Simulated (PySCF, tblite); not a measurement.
# CH2S: protonation

Aim: compute the protonation of CH2S (`C=S`).

Programs: tblite 0.8.0 and PySCF 2.14.0, with routines of our own; each step states its level. All values are computed. Atoms count from 0.

### 1 The system as given

4 atoms, charge 0, multiplicity 1; geometry from: start built from the parent or by distance geometry.

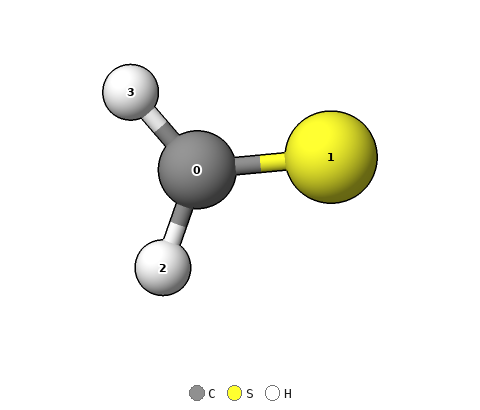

The starting geometry (carbon grey, sulfur yellow, hydrogen white).

### 2 Relaxing the molecule with GFN2-xTB

Job settings and geometry (Å):

```
{"job": {"kind": "relax", "xc": "GFN2-xTB", "basis": "xTB"}, "charge": 0, "multiplicity": 1}
C     -0.073000    -0.012900    -0.190700
S      1.289300    -0.142200    -0.550500
H     -0.576000     0.870300    -0.603000
H     -0.619800    -0.705600     0.426800
```

On the command line:

```sh
$ OMP_NUM_THREADS=1 python redox_run.py task.json out
```

The driver reads the jobs from task.json and runs them one after another.

What it wrote:

```text
step      E/eV     max force
  0    -171.49166   15.858
  1    -172.04766    7.131
  2    -172.57485    3.818
  3    -172.70590    2.273
  4    -172.75835    0.528
  5    -172.76791    0.430
  6    -172.78517    0.376
  7    -172.78751    0.185
  8    -172.78807    0.048
  9    -172.78813    0.024
 10    -172.78816    0.021
 11    -172.78818    0.019
 12    -172.78819    0.013
 13    -172.78820    0.005
```

Step by step:

```tsv
step	energy from step 0 (eV)	largest force (eV/Å)
0	0.0000	15.8576
1	-0.5560	7.1315
2	-1.0832	3.8176
3	-1.2142	2.2726
4	-1.2667	0.5277
5	-1.2763	0.4299
6	-1.2935	0.3763
7	-1.2959	0.1847
8	-1.2964	0.0480
9	-1.2965	0.0239
10	-1.2965	0.0209
11	-1.2965	0.0190
12	-1.2965	0.0134
13	-1.2965	0.0047
```

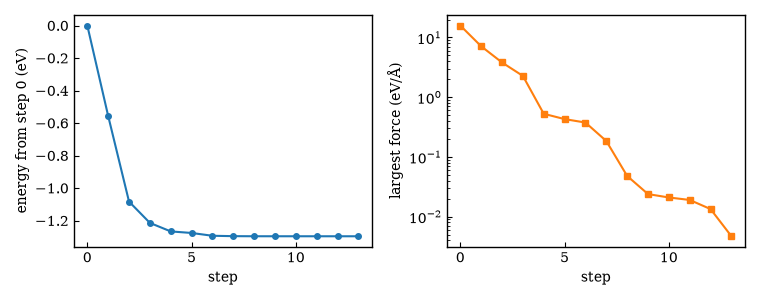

Energy and largest force along the relaxation.

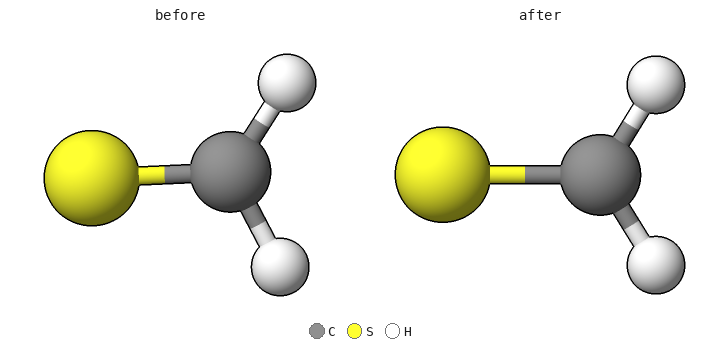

The geometry before (left) and after (right).

Distances of close pairs at the start and the end, largest changes first:

```tsv
bond	before (Å)	after (Å)	change (Å)
C0–S1	1.415	1.605	+0.190
C0–H2	1.097	1.082	-0.015
C0–H3	1.077	1.082	+0.005
```

The final coordinates are the input of the step that follows.

### 3 Harmonic vibrations with GFN2-xTB

Job settings and geometry (Å):

```
{"job": {"kind": "ir", "xc": "GFN2-xTB", "basis": "xTB"}, "charge": 0, "multiplicity": 1}
C     -0.108700     0.017755    -0.202577
S      1.440677    -0.191120    -0.566897
H     -0.667832     0.868240    -0.570629
H     -0.643676    -0.685329     0.422754
```

What it wrote:

```text
mode    cm-1     km/mol
  1     889.6     10.54
  2     958.0      0.06
  3    1116.6      0.29
  4    1403.2      8.46
  5    3017.0      8.03
  6    3030.8      6.72
ZPE 62.296  H(298)-E 72.554  G(298)-E 3.674 kJ/mol  S 231.02 J/(mol K)
```

Which atoms move in the most intense modes:

```tsv
cm⁻¹	km/mol	atoms
890	10.5	H2 38 %, H3 38 %, C0 23 %
958	0.1	H2 41 %, H3 41 %, C0 16 %
1117	0.3	C0 54 %, S1 30 %
1403	8.5	H3 42 %, H2 42 %, C0 16 %
3017	8.0	H3 51 %, H2 46 %
3031	6.7	H2 47 %, H3 42 %, C0 10 %
```

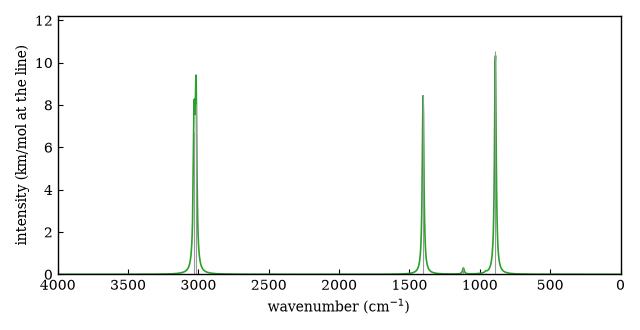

The infrared spectrum from these modes, unscaled. Lines are broadened to a width of 14 cm⁻¹ (Lorentzian).

### 4 Relaxing the molecule at PBE0-D3(BJ)/def2-SVP

Job settings and geometry (Å):

```
{"job": {"xc": "PBE0", "basis": "def2-SVP", "d3": "d3bj", "grid": 1, "kind": "geom"}, "charge": 0, "multiplicity": 1}
C     -0.108700     0.017755    -0.202577
S      1.440677    -0.191120    -0.566897
H     -0.667832     0.868240    -0.570629
H     -0.643676    -0.685329     0.422754
```

What it wrote:

```text
step   0  E = -437.11580581  max force = 0.013520
step   1  E = -437.11632612  max force = 0.002664
step   2  E = -437.11633309  max force = 0.000057
optimisation converged
```

It took 1.8 s on 1 thread of Intel Xeon Platinum 8259CL at 2.50GHz, shared host.

The steps of the relaxation:

```tsv
step	energy from step 0 (eV)	largest force component (eV/Å)
0	0.0000	0.6952
1	-0.0142	0.1370
2	-0.0143	0.0029
```

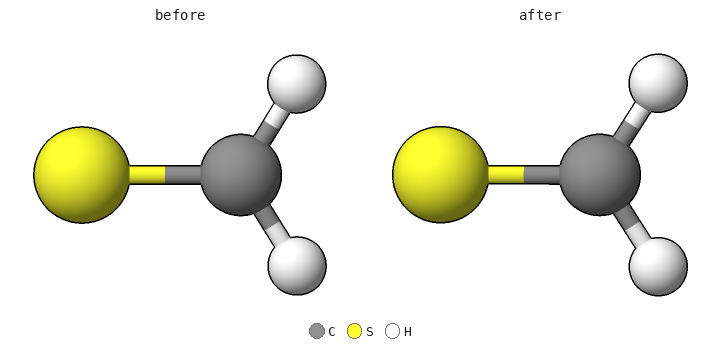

The geometry before (left) and after (right).

Distances of close pairs at the start and the end, largest changes first:

```tsv
bond	before (Å)	after (Å)	change (Å)
C0–H2	1.082	1.102	+0.019
C0–H3	1.082	1.102	+0.019
C0–S1	1.605	1.606	+0.001
```

The end geometry stands in the next job.

```tsv
at the end point	value
point group (found at 0.08 Å tolerance)	C2v
rotational constants (GHz, main isotopes)	290.0, 17.746, 16.723
dipole moment (D)	1.68
```

### 5 Harmonic vibrations (CH2S): PBE0-D3(BJ)/def2-SVP

Job settings and geometry (Å):

```
{"job": {"xc": "PBE0", "basis": "def2-SVP", "d3": "d3bj", "grid": 2, "kind": "hessian"}, "charge": 0, "multiplicity": 1}
C     -0.097219     0.016404    -0.205308
S      1.453174    -0.194839    -0.568779
H     -0.678502     0.877443    -0.572356
H     -0.656682    -0.689141     0.429688
```

What it wrote:

```text
coarse grid: 3952 points
cycle   1  E = -437.0621056546  dE =  6.445e-02  |g| = 1.841e-01  |ddm| = 2.023e+00
cycle   2  E = -437.0347327387  dE =  2.737e-02  |g| = 3.608e-01  |ddm| = 6.697e-01
cycle   3  E = -437.0747177086  dE = -3.998e-02  |g| = 3.665e-02  |ddm| = 4.003e-01
cycle   4  E = -437.0750725606  dE = -3.549e-04  |g| = 1.082e-02  |ddm| = 5.174e-02
cycle   5  E = -437.0751044486  dE = -3.189e-05  |g| = 7.699e-04  |ddm| = 1.095e-02
cycle   6  E = -437.0751045740  dE = -1.253e-07  |g| = 3.502e-04  |ddm| = 1.016e-03
final grid: 33704 points
cycle   7  E = -437.1163270448  dE =  3.921e-06  |g| = 7.398e-03  |ddm| = 1.578e-02
cycle   8  E = -437.1162749149  dE =  5.213e-05  |g| = 1.508e-02  |ddm| = 2.108e-02
cycle   9  E = -437.1163426213  dE = -6.771e-05  |g| = 3.585e-04  |ddm| = 1.505e-02
cycle  10  E = -437.1163426678  dE = -4.650e-08  |g| = 3.785e-05  |ddm| = 5.425e-04
cycle  11  E = -437.1163426682  dE = -3.365e-10  |g| = 1.738e-05  |ddm| = 4.596e-05
cycle  12  E = -437.1163426682  dE = -9.550e-11  |g| = 3.309e-06  |ddm| = 2.757e-05
converged SCF energy = -437.1163426682

mode    cm-1
  1     999.7
  2    1022.5
  3    1126.2
  4    1479.2
  5    3076.8
  6    3173.9
ZPE 65.067  H(298)-E 75.242  G(298)-E 6.428 kJ/mol  S 230.80 J/(mol K)
```

Run time: 7.5 s. Hardware: 1 thread of Intel Xeon Platinum 8259CL at 2.50GHz, shared host; peak memory 0.51 GiB.

Zero-point energy 65.07 kJ/mol (xTB gave 62.30).

### 6 Single point (CH₂S): wB97X-D3(BJ)/def2-TZVP

Geometry: PBE0-D3(BJ)/def2-SVP.

Job settings and geometry (Å):

```
{"job": {"kind": "sp", "xc": "wB97X", "basis": "def2-TZVP", "d3": "d3bj", "grid": 2}, "charge": 0, "multiplicity": 1}
C     -0.097219     0.016404    -0.205308
S      1.453174    -0.194839    -0.568779
H     -0.678502     0.877443    -0.572356
H     -0.656682    -0.689141     0.429688
```

What it wrote:

```text
coarse grid: 3952 points
cycle   1  E = -437.4692023765  dE =  7.988e-02  |g| = 3.565e-01  |ddm| = 1.472e+00
cycle   2  E = -437.4614377513  dE =  7.765e-03  |g| = 4.703e-01  |ddm| = 5.672e-01
cycle   3  E = -437.5148420958  dE = -5.340e-02  |g| = 3.619e-02  |ddm| = 2.760e-01
cycle   4  E = -437.5153522687  dE = -5.102e-04  |g| = 9.758e-03  |ddm| = 5.139e-02
cycle   5  E = -437.5154227532  dE = -7.048e-05  |g| = 3.938e-03  |ddm| = 2.194e-02
cycle   6  E = -437.5154326889  dE = -9.936e-06  |g| = 1.586e-03  |ddm| = 1.008e-02
final grid: 33704 points
cycle   7  E = -437.5160559248  dE = -1.141e-05  |g| = 3.115e-03  |ddm| = 1.299e-02
cycle   8  E = -437.5160556937  dE =  2.311e-07  |g| = 3.715e-03  |ddm| = 3.743e-03
cycle   9  E = -437.5160588913  dE = -3.198e-06  |g| = 2.720e-04  |ddm| = 2.202e-03
cycle  10  E = -437.5160589531  dE = -6.177e-08  |g| = 9.996e-05  |ddm| = 6.828e-04
cycle  11  E = -437.5160589607  dE = -7.615e-09  |g| = 1.934e-05  |ddm| = 2.730e-04
converged SCF energy = -437.5160589607
```

Wall time 2 s (1 thread of Intel Xeon Platinum 8259CL at 2.50GHz, shared host).

Orbitals, density, ELF and potential are computed afterwards from the orbital file.

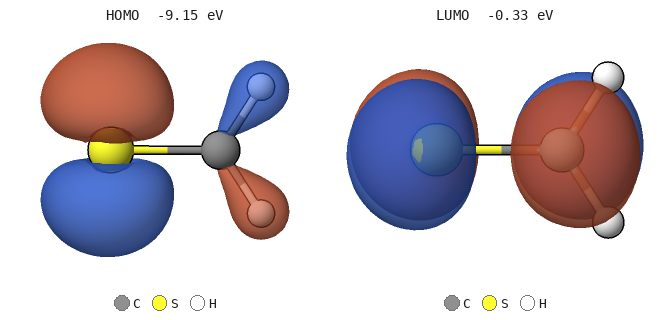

wB97X/def2-TZVP orbitals near the gap, drawn at the value that encloses 70 % of each; the two colours are the two signs.

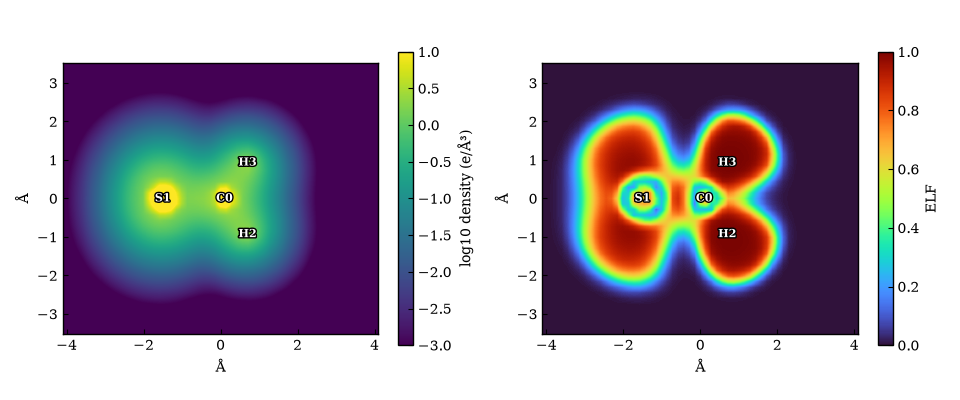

Density (left) and ELF (right) in a plane through or near 4 of the atoms.

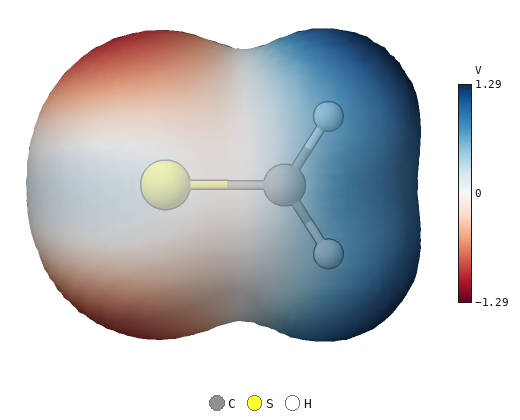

Electrostatic potential on the surface of density 0.002 e/bohr³; red is low, blue high. It runs from -0.92 V near S1 to 1.29 V near H2.

### 7 Geometry optimisation with GFN2-xTB

This step treats CH3S+, `C=[SH+]`.

Job settings and geometry (Å):

```
{"job": {"kind": "relax", "xc": "GFN2-xTB", "basis": "xTB"}, "charge": 1, "multiplicity": 1}
C     -0.081000     0.010300    -0.210600
S      1.442400    -0.186200    -0.591800
H     -0.661100     0.869800    -0.569200
H     -0.659200    -0.674500     0.409100
H      1.592000    -1.245100    -1.445800
```

What it wrote:

```text
step      E/eV     max force
  0    -172.20186    4.111
  1    -172.47563    1.915
  2    -172.66892    1.773
  3    -173.03244    2.885
  4    -173.19248    2.510
  5    -173.57950    3.289
  6    -173.69562    1.056
  7    -173.74614    0.418
  8    -173.75160    0.394
  9    -173.75634    0.196
 10    -173.75868    0.175
 11    -173.76074    0.141
 12    -173.76159    0.077
 13    -173.76184    0.041
 14    -173.76194    0.044
 15    -173.76207    0.045
 16    -173.76220    0.038
 17    -173.76229    0.023
 18    -173.76232    0.019
 19    -173.76234    0.017
 20    -173.76236    0.013
 21    -173.76237    0.007
```

Step by step:

```tsv
step	energy from step 0 (eV)	largest force (eV/Å)
0	0.0000	4.1114
1	-0.2738	1.9147
2	-0.4671	1.7735
3	-0.8306	2.8853
4	-0.9906	2.5101
5	-1.3776	3.2893
6	-1.4938	1.0560
7	-1.5443	0.4176
8	-1.5497	0.3940
9	-1.5545	0.1960
10	-1.5568	0.1753
11	-1.5589	0.1410
12	-1.5597	0.0768
13	-1.5600	0.0412
14	-1.5601	0.0435
15	-1.5602	0.0447
16	-1.5603	0.0378
17	-1.5604	0.0232
18	-1.5605	0.0188
19	-1.5605	0.0170
20	-1.5605	0.0133
21	-1.5605	0.0067
```

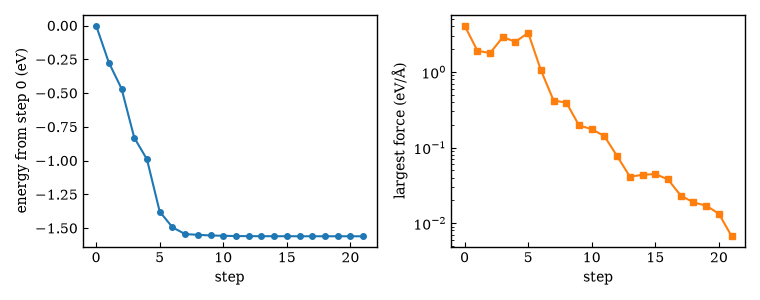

Energy and force, step by step.

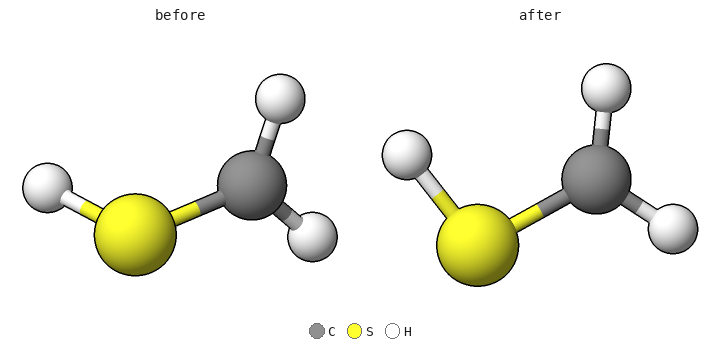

The geometry before (left) and after (right).

Close pairs (by a distance rule), those that changed most:

```tsv
bond	before (Å)	after (Å)	change (Å)
C0–S1	1.583	1.616	+0.034
C0–H2	1.097	1.086	-0.012
S1–H4	1.369	1.362	-0.007
C0–H3	1.090	1.083	-0.006
```

The end geometry stands in the next job.

### 8 Harmonic vibrations with GFN2-xTB

Job settings and geometry (Å):

```
{"job": {"kind": "ir", "xc": "GFN2-xTB", "basis": "xTB"}, "charge": 1, "multiplicity": 1}
C     -0.090548     0.026151    -0.301822
S      1.343400    -0.038400    -1.045223
H     -0.570160     0.993624    -0.189499
H     -0.621371    -0.828241     0.100269
H      1.571891    -1.378833    -0.972004
```

What it wrote:

```text
mode    cm-1     km/mol
  1     783.3      1.69
  2     801.3      4.04
  3     929.1     48.24
  4     995.9     15.15
  5    1066.0      3.04
  6    1340.3     11.78
  7    2233.9     45.86
  8    3022.6     75.94
  9    3060.9     55.53
ZPE 85.134  H(298)-E 95.799  G(298)-E 23.590 kJ/mol  S 242.19 J/(mol K)
```

Which atoms move in the most intense modes:

```tsv
cm⁻¹	km/mol	atoms
801	4.0	H4 41 %, H2 29 %, H3 24 %
929	48.2	H2 47 %, H3 29 %, C0 22 %
996	15.2	H4 47 %, H3 21 %, C0 15 %, H2 10 %
1066	3.0	C0 53 %, S1 27 %
1340	11.8	H2 44 %, H3 38 %, C0 17 %
2234	45.9	H4 97 %
3023	75.9	H2 60 %, H3 36 %
3061	55.5	H3 57 %, H2 33 %, C0 10 %
```

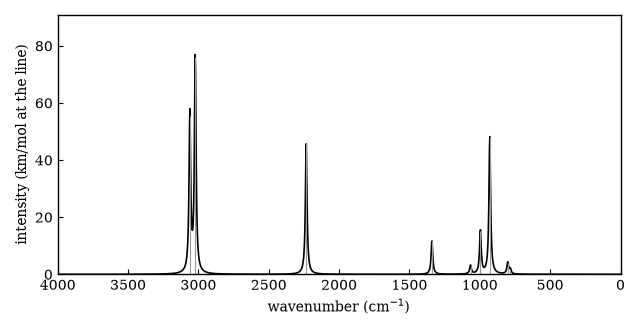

The infrared spectrum from these modes, unscaled. Lines are broadened to a width of 14 cm⁻¹ (Lorentzian).

[end of part 1 of 3]
